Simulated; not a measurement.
**Run report: Si3H7ClO3, geometry relaxation (part 2 of 2)**

The same run, continued: Si3H7ClO3; RKS PBE0-D4/def2-TZVP.

Geometry of the input (Å):
```
Si 0.7358  -1.3306  0.6629
O  0.6466  -0.4224  1.9758
Si 0.2201  1.0225  2.6469
O  -0.6111  -1.2238  -0.2010
Si -1.5847  -1.8826  -1.3521
Cl 1.0731  -3.2542  1.2516
O  1.9650  -0.8704  -0.3221
H  -0.9695  1.5812  1.9633
H  1.3631  1.9609  2.5790
H  -0.1090  0.7452  4.0671
H  -2.6864  -0.9261  -1.6038
H  -0.8116  -2.1130  -2.5967
H  -2.1284  -3.1700  -0.8544
H  2.8515  -1.1464  -0.0820
```

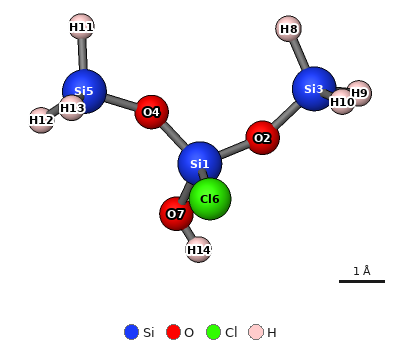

The geometry at step 29 of the log (ball-and-stick view, seen at a tilt; atoms are numbered from 1 in the order of the input).

### Trajectory as extended XYZ (Å, eV, eV/Å), 16 of the 53 frames kept, from step=1 to step=53
```
14
Properties=species:S:1:pos:R:3:forces:R:3 step=1 energy=-42402.09413
Si    0.7358   -1.3306    0.6629    0.5849   0.0485  -0.6621
O     0.6466   -0.4224    1.9758   -0.1266   0.3416   0.2126
Si    0.2201    1.0225    2.6469    0.0001  -0.3781   0.1603
O    -0.6111   -1.2238   -0.2010   -0.1538  -0.0006   0.0184
Si   -1.5847   -1.8826   -1.3521    0.1157   0.0129   0.0975
Cl    1.0731   -3.2542    1.2516   -0.0496  -0.0761   0.0809
O     1.9650   -0.8704   -0.3221   -0.3042  -0.1253   0.2704
H    -0.9695    1.5812    1.9633    0.0108   0.0383  -0.0705
H     1.3631    1.9609    2.5790    0.0197   0.0438  -0.0663
H    -0.1090    0.7452    4.0671    0.0006   0.0636  -0.0173
H    -2.6864   -0.9261   -1.6038   -0.0167   0.0109  -0.0065
H    -0.8116   -2.1130   -2.5967   -0.0089   0.0021  -0.0125
H    -2.1284   -3.1700   -0.8544   -0.0180  -0.0039  -0.0123
H     2.8515   -1.1464   -0.0820   -0.0540   0.0222   0.0073
14
Properties=species:S:1:pos:R:3:forces:R:3 step=4 energy=-42402.10858
Si    0.7510   -1.3304    0.6499    0.0767  -0.0356  -0.0552
O     0.6589   -0.4213    1.9709   -0.0373   0.0339   0.0163
Si    0.2163    1.0034    2.6544    0.0121  -0.0181  -0.0278
O    -0.6079   -1.2222   -0.1973   -0.0312   0.0227   0.0403
Si   -1.5818   -1.8788   -1.3447    0.0083   0.0027  -0.0019
Cl    1.0529   -3.2553    1.2711   -0.0061   0.0076  -0.0026
O     1.9669   -0.8779   -0.3271   -0.1155   0.0001  -0.0316
H    -0.9608    1.5653    1.9459   -0.0068  -0.0023   0.0078
H     1.3496    1.9574    2.5665   -0.0004   0.0074   0.0106
H    -0.1178    0.7482    4.0751   -0.0028   0.0019   0.0050
H    -2.6834   -0.9201   -1.5961    0.0005   0.0009   0.0009
H    -0.8145   -2.1082   -2.5937   -0.0002  -0.0013  -0.0029
H    -2.1334   -3.1657   -0.8538    0.0005  -0.0008   0.0005
H     2.8586   -1.1240   -0.0868    0.1022  -0.0192   0.0406
14
Properties=species:S:1:pos:R:3:forces:R:3 step=8 energy=-42402.10472 accepted=F
Si    0.7808   -1.3560    0.6536    0.1504   0.1872   0.0679
O     0.8664   -0.2990    1.8759   -0.1079  -0.0024  -0.1570
Si    0.2071    1.0132    2.6299    0.0888  -0.1150  -0.1104
O    -0.6360   -1.2199   -0.0979    0.0915  -0.0379  -0.0192
Si   -1.5619   -1.8320   -1.3148    0.0153   0.0129  -0.0026
Cl    0.9605   -3.2359    1.4540    0.0138   0.1468  -0.0495
O     1.9520   -1.1111   -0.4580    0.0181  -0.0676   0.3435
H    -1.0275    1.4500    1.9243    0.0680  -0.0225   0.0009
H     1.2096    2.1188    2.6236   -0.1019  -0.1366   0.0078
H    -0.1363    0.6446    4.0278    0.0568   0.0039  -0.0524
H    -2.6920   -0.8946   -1.5193    0.0030  -0.0151   0.0056
H    -0.7617   -1.9392   -2.5634   -0.0302  -0.0081   0.0570
H    -2.0761   -3.1716   -0.9261    0.0245   0.0474  -0.0158
H     2.8696   -1.1972   -0.1753   -0.2901   0.0069  -0.0759
14
Properties=species:S:1:pos:R:3:forces:R:3 step=11 energy=-42402.11393
Si    0.7763   -1.3415    0.6512    0.0275   0.0454  -0.0054
O     0.8158   -0.3269    1.8988   -0.0184   0.0173  -0.0386
Si    0.2034    1.0080    2.6332    0.0115  -0.0344  -0.0148
O    -0.6264   -1.2098   -0.1225    0.0202  -0.0176  -0.0064
Si   -1.5650   -1.8373   -1.3190    0.0027   0.0153   0.0091
Cl    0.9972   -3.2301    1.4031   -0.0014   0.0063  -0.0036
O     1.9577   -1.0431   -0.4242   -0.0054  -0.0306   0.0817
H    -1.0217    1.4638    1.9292    0.0118   0.0008  -0.0012
H     1.2307    2.0802    2.6029   -0.0253  -0.0194   0.0071
H    -0.1250    0.6639    4.0378    0.0122   0.0079  -0.0041
H    -2.6867   -0.8947   -1.5411   -0.0007  -0.0040   0.0034
H    -0.7729   -1.9850   -2.5654   -0.0052  -0.0051   0.0092
H    -2.0898   -3.1599   -0.8968    0.0047   0.0091  -0.0064
H     2.8610   -1.2174   -0.1528   -0.0343   0.0091  -0.0301
14
Properties=species:S:1:pos:R:3:forces:R:3 step=15 energy=-42402.11843
Si    0.8158   -1.3207    0.6375    0.0373   0.0029   0.0154
O     0.9116   -0.2208    1.8074   -0.0330   0.0544  -0.0246
Si    0.1761    1.0052    2.6186    0.0328  -0.0378  -0.0120
O    -0.5888   -1.1812   -0.1306    0.0191  -0.0128  -0.0139
Si   -1.5565   -1.8039   -1.3051   -0.0220   0.0326   0.0014
Cl    0.9572   -3.1650    1.5146   -0.0003   0.0228  -0.0112
O     2.0001   -1.1528   -0.4606    0.0016  -0.0169   0.0669
H    -1.0893    1.3833    1.9383    0.0251  -0.0075   0.0094
H     1.1002    2.1678    2.6498   -0.0271  -0.0401  -0.0063
H    -0.1116    0.5594    4.0046    0.0029   0.0073  -0.0192
H    -2.6925   -0.8687   -1.4819    0.0016  -0.0009   0.0009
H    -0.8023   -1.9286   -2.5768    0.0014  -0.0103   0.0100
H    -2.0619   -3.1337   -0.8837    0.0126  -0.0060  -0.0027
H     2.8965   -1.3700   -0.1977   -0.0520   0.0124  -0.0140
14
Properties=species:S:1:pos:R:3:forces:R:3 step=18 energy=-42402.12195
Si    0.8330   -1.2984    0.6236   -0.0175   0.0108   0.0039
O     0.9490   -0.1383    1.7309    0.0296  -0.0432  -0.0441
Si    0.1672    1.0017    2.6133   -0.0199   0.0292   0.0243
O    -0.5645   -1.1631   -0.1566    0.0181  -0.0042   0.0083
Si   -1.5561   -1.7918   -1.3054   -0.0118  -0.0021  -0.0095
Cl    0.9279   -3.1012    1.5875   -0.0054   0.0048   0.0078
O     2.0253   -1.2111   -0.4710   -0.0534   0.0158  -0.0143
H    -1.1190    1.3548    1.9621   -0.0020   0.0032   0.0056
H     1.0398    2.1976    2.6915   -0.0021   0.0029   0.0061
H    -0.0887    0.4777    3.9774    0.0005  -0.0009  -0.0001
H    -2.7015   -0.8640   -1.4553   -0.0047  -0.0022  -0.0029
H    -0.8297   -1.9153   -2.5931   -0.0015  -0.0002   0.0003
H    -2.0383   -3.1269   -0.8728   -0.0002   0.0004  -0.0006
H     2.9100   -1.4515   -0.1978    0.0703  -0.0142   0.0152
14
Properties=species:S:1:pos:R:3:forces:R:3 step=22 energy=-42402.12538
Si    0.8358   -1.2655    0.5939    0.0277   0.0017   0.0243
O     0.9609   -0.0327    1.6208   -0.0496   0.0426   0.0433
Si    0.1752    1.0081    2.6246    0.0443  -0.0826  -0.0183
O    -0.5441   -1.1608   -0.2189   -0.0057  -0.0010  -0.0070
Si   -1.5646   -1.8106   -1.3297    0.0073  -0.0058   0.0082
Cl    0.8733   -3.0034    1.6817   -0.0077   0.0505  -0.0252
O     2.0514   -1.2708   -0.4796    0.0067  -0.0142   0.0466
H    -1.1321    1.3921    2.0346    0.0098  -0.0057   0.0060
H     1.0291    2.2097    2.7885   -0.0086  -0.0217  -0.0042
H    -0.0425    0.3619    3.9464    0.0111   0.0206  -0.0609
H    -2.7198   -0.8921   -1.4645    0.0030   0.0025   0.0005
H    -0.8718   -1.9499   -2.6342   -0.0020  -0.0003   0.0028
H    -2.0302   -3.1405   -0.8639    0.0051   0.0008  -0.0015
H     2.9339   -1.4753   -0.1653   -0.0415   0.0125  -0.0147
14
Properties=species:S:1:pos:R:3:forces:R:3 step=25 energy=-42402.12776
Si    0.8279   -1.2401    0.5787   -0.0215   0.0321  -0.0125
O     0.9625    0.0324    1.5552    0.0075  -0.0152  -0.0103
Si    0.1886    1.0045    2.6292   -0.0147   0.0101   0.0203
O    -0.5406   -1.1455   -0.2547    0.0215  -0.0028   0.0136
Si   -1.5644   -1.8233   -1.3442   -0.0072  -0.0147  -0.0081
Cl    0.8170   -2.9283    1.7385   -0.0024   0.0032  -0.0053
O     2.0535   -1.3064   -0.4794   -0.0220  -0.0027   0.0187
H    -1.1329    1.4091    2.0869    0.0053  -0.0052  -0.0004
H     1.0338    2.2030    2.8433    0.0057  -0.0070  -0.0043
H    -0.0011    0.2870    3.9151    0.0062  -0.0019  -0.0156
H    -2.7308   -0.9194   -1.4808    0.0012  -0.0001  -0.0004
H    -0.8840   -1.9751   -2.6537    0.0011   0.0037   0.0007
H    -2.0096   -3.1524   -0.8563    0.0023   0.0019   0.0033
H     2.9344   -1.4751   -0.1435    0.0170  -0.0015   0.0003
14
Properties=species:S:1:pos:R:3:forces:R:3 step=29 energy=-42402.12933
Si    0.8019   -1.2035    0.5548   -0.0050  -0.0043   0.0058
O     0.9356    0.0974    1.4923   -0.0008   0.0021  -0.0003
Si    0.2115    1.0107    2.6500    0.0024   0.0048   0.0064
O    -0.5376   -1.1172   -0.3239   -0.0021   0.0053  -0.0074
Si   -1.5627   -1.8520   -1.3756   -0.0006  -0.0025   0.0054
Cl    0.7166   -2.8521    1.7688    0.0025  -0.0003   0.0008
O     2.0572   -1.3272   -0.4605    0.0012  -0.0028  -0.0213
H    -1.1252    1.4550    2.1818    0.0032  -0.0006  -0.0001
H     1.0784    2.1865    2.8983   -0.0002   0.0025  -0.0038
H     0.0651    0.2205    3.8972   -0.0026  -0.0051   0.0026
H    -2.7576   -0.9862   -1.5121    0.0021   0.0010  -0.0001
H    -0.9021   -2.0146   -2.6937    0.0009  -0.0001   0.0003
H    -1.9590   -3.1803   -0.8455    0.0022  -0.0010  -0.0017
H     2.9325   -1.4667   -0.0976   -0.0034   0.0012   0.0134
14
Properties=species:S:1:pos:R:3:forces:R:3 step=32 energy=-42402.12960
Si    0.7856   -1.1912    0.5461   -0.0226   0.0002  -0.0051
O     0.9173    0.1188    1.4709    0.0126  -0.0035  -0.0011
Si    0.2254    1.0152    2.6608   -0.0053   0.0031   0.0037
O    -0.5414   -1.1048   -0.3517    0.0017  -0.0030  -0.0008
Si   -1.5602   -1.8654   -1.3915    0.0002   0.0027  -0.0005
Cl    0.6703   -2.8259    1.7770    0.0048   0.0016  -0.0002
O     2.0525   -1.3362   -0.4527    0.0016   0.0009   0.0063
H    -1.1176    1.4760    2.2286   -0.0001   0.0011   0.0013
H     1.1048    2.1816    2.9098    0.0009  -0.0001  -0.0007
H     0.0996    0.2029    3.8965    0.0010   0.0000  -0.0002
H    -2.7711   -1.0217   -1.5251   -0.0005  -0.0009  -0.0007
H    -0.9049   -2.0233   -2.7128   -0.0002  -0.0002  -0.0006
H    -1.9280   -3.1980   -0.8518    0.0003  -0.0010   0.0001
H     2.9221   -1.4578   -0.0697    0.0057  -0.0009  -0.0014
14
Properties=species:S:1:pos:R:3:forces:R:3 step=36 energy=-42402.12967
Si    0.7739   -1.1903    0.5473    0.0075   0.0021  -0.0004
O     0.9082    0.1229    1.4671   -0.0037   0.0000  -0.0013
Si    0.2332    1.0206    2.6659    0.0031  -0.0015   0.0023
O    -0.5487   -1.1059   -0.3567   -0.0045  -0.0006   0.0009
Si   -1.5586   -1.8711   -1.4021    0.0009   0.0028  -0.0028
Cl    0.6527   -2.8192    1.7850   -0.0016  -0.0017   0.0020
O     2.0450   -1.3420   -0.4454   -0.0033  -0.0007  -0.0002
H    -1.1149    1.4832    2.2527   -0.0034   0.0012  -0.0018
H     1.1177    2.1858    2.9020   -0.0003   0.0006   0.0003
H     0.1236    0.2088    3.9033    0.0006   0.0001   0.0001
H    -2.7808   -1.0427   -1.5275   -0.0013  -0.0001   0.0004
H    -0.9025   -2.0080   -2.7254    0.0001  -0.0002   0.0008
H    -1.9076   -3.2134   -0.8742    0.0003  -0.0008   0.0005
H     2.9132   -1.4584   -0.0578    0.0055  -0.0011  -0.0008
14
Properties=species:S:1:pos:R:3:forces:R:3 step=39 energy=-42402.12973
Si    0.7627   -1.1962    0.5564    0.0034   0.0003   0.0005
O     0.9021    0.1223    1.4676    0.0004  -0.0007  -0.0032
Si    0.2405    1.0285    2.6672    0.0001  -0.0003   0.0052
O    -0.5615   -1.1136   -0.3455   -0.0066  -0.0032  -0.0044
Si   -1.5547   -1.8715   -1.4123    0.0020  -0.0027  -0.0037
Cl    0.6387   -2.8168    1.8048   -0.0008  -0.0003   0.0010
O     2.0313   -1.3586   -0.4381   -0.0030   0.0011   0.0011
H    -1.1169    1.4785    2.2703    0.0005   0.0005  -0.0002
H     1.1215    2.2016    2.8774   -0.0026  -0.0021  -0.0007
H     0.1556    0.2291    3.9149    0.0005   0.0018  -0.0031
H    -2.7945   -1.0660   -1.5158    0.0033  -0.0033   0.0003
H    -0.8953   -1.9580   -2.7389   -0.0049   0.0007   0.0107
H    -1.8754   -3.2355   -0.9218    0.0032   0.0099  -0.0030
H     2.9004   -1.4735   -0.0520    0.0046  -0.0018  -0.0005
14
Properties=species:S:1:pos:R:3:forces:R:3 step=43 energy=-42402.12979
Si    0.7549   -1.2043    0.5684   -0.0032  -0.0018   0.0010
O     0.9020    0.1199    1.4701    0.0028   0.0025   0.0003
Si    0.2446    1.0365    2.6642   -0.0003  -0.0019   0.0012
O    -0.5737   -1.1217   -0.3273   -0.0011  -0.0016  -0.0050
Si   -1.5497   -1.8664   -1.4190    0.0009  -0.0026   0.0011
Cl    0.6306   -2.8159    1.8282   -0.0002   0.0004  -0.0003
O     2.0179   -1.3789   -0.4310    0.0024   0.0008   0.0000
H    -1.1228    1.4652    2.2777    0.0014   0.0003   0.0002
H     1.1145    2.2223    2.8464   -0.0013  -0.0009  -0.0010
H     0.1844    0.2548    3.9242   -0.0001   0.0005  -0.0012
H    -2.8107   -1.0909   -1.4909    0.0034  -0.0027   0.0000
H    -0.8920   -1.8874   -2.7488   -0.0031   0.0002   0.0059
H    -1.8329   -3.2551   -0.9776    0.0018   0.0067  -0.0025
H     2.8875   -1.5079   -0.0502   -0.0034   0.0000   0.0002
14
Properties=species:S:1:pos:R:3:forces:R:3 step=46 energy=-42402.12984
Si    0.7440   -1.2064    0.5751    0.0061   0.0007   0.0020
O     0.8989    0.1229    1.4678   -0.0023  -0.0020  -0.0025
Si    0.2517    1.0444    2.6638   -0.0008  -0.0003   0.0016
O    -0.5823   -1.1216   -0.3239   -0.0005   0.0029  -0.0010
Si   -1.5446   -1.8654   -1.4283   -0.0039  -0.0037  -0.0038
Cl    0.6072   -2.8085    1.8458   -0.0001   0.0002  -0.0003
O     2.0078   -1.3962   -0.4208   -0.0001  -0.0031   0.0013
H    -1.1237    1.4612    2.2932    0.0012   0.0001   0.0002
H     1.1162    2.2372    2.8247   -0.0011  -0.0006   0.0000
H     0.2142    0.2719    3.9304    0.0000   0.0008  -0.0010
H    -2.8300   -1.1284   -1.4678    0.0049  -0.0034   0.0001
H    -0.8984   -1.8270   -2.7632   -0.0037  -0.0005   0.0067
H    -1.7804   -3.2746   -1.0252    0.0018   0.0075  -0.0025
H     2.8738   -1.5392   -0.0371   -0.0015   0.0013  -0.0006
14
Properties=species:S:1:pos:R:3:forces:R:3 step=50 energy=-42402.12990
Si    0.7371   -1.2091    0.5800   -0.0027   0.0006  -0.0027
O     0.8992    0.1251    1.4642    0.0021  -0.0009   0.0012
Si    0.2573    1.0508    2.6599    0.0005   0.0000   0.0003
O    -0.5839   -1.1167   -0.3264    0.0028  -0.0028  -0.0013
Si   -1.5405   -1.8626   -1.4346   -0.0064  -0.0040  -0.0055
Cl    0.5779   -2.8010    1.8609   -0.0001   0.0006  -0.0004
O     2.0040   -1.4190   -0.4080   -0.0024   0.0008   0.0036
H    -1.1225    1.4600    2.2975    0.0000   0.0003  -0.0001
H     1.1181    2.2479    2.8075   -0.0004  -0.0002  -0.0003
H     0.2326    0.2853    3.9310    0.0000   0.0002  -0.0004
H    -2.8518   -1.1710   -1.4304    0.0093  -0.0055   0.0001
H    -0.9205   -1.7620   -2.7788   -0.0045  -0.0006   0.0092
H    -1.7189   -3.2908   -1.0700    0.0014   0.0111  -0.0028
H     2.8666   -1.5667   -0.0185    0.0006   0.0004  -0.0010
14
Properties=species:S:1:pos:R:3:forces:R:3 step=53 energy=-42402.12994
Si    0.7308   -1.2120    0.5841    0.0049   0.0011   0.0014
O     0.8996    0.1250    1.4630   -0.0039  -0.0020  -0.0006
Si    0.2624    1.0562    2.6571    0.0003  -0.0005   0.0011
O    -0.5848   -1.1151   -0.3294    0.0015   0.0013   0.0014
Si   -1.5379   -1.8617   -1.4402   -0.0038  -0.0013  -0.0042
Cl    0.5534   -2.7967    1.8717    0.0002   0.0007  -0.0004
O     2.0010   -1.4352   -0.3967   -0.0005  -0.0018  -0.0012
H    -1.1191    1.4633    2.2989    0.0009   0.0006  -0.0004
H     1.1238    2.2540    2.7954   -0.0008   0.0004  -0.0008
H     0.2436    0.2968    3.9319   -0.0002  -0.0002   0.0001
H    -2.8676   -1.2082   -1.4005    0.0037  -0.0024   0.0001
H    -0.9417   -1.7113   -2.7902   -0.0021  -0.0010   0.0046
H    -1.6706   -3.3024   -1.1077    0.0005   0.0047  -0.0015
H     2.8618   -1.5825   -0.0031   -0.0008   0.0004   0.0006
```

### Results in brief

```tsv
quantity	value
outcome	converged
total energy	−42402.1300 eV
mean-field energy	−42401.7553 eV
dispersion energy	−0.3747 eV
SCF solution under orbital rotations	stable
largest force (length of the vector) at the end	0.006 eV/Å
dipole moment	0.80 D
hardware	4 CPU threads and a GPU, shared host
wall time	3.6 min (CPU time 3.2 min)
peak memory	1.3 GiB
```

Hardware: one NVIDIA H100 GPU, with 4 threads of AMD EPYC 7R13. The machine and GPU were shared with other jobs. The program was a development build.
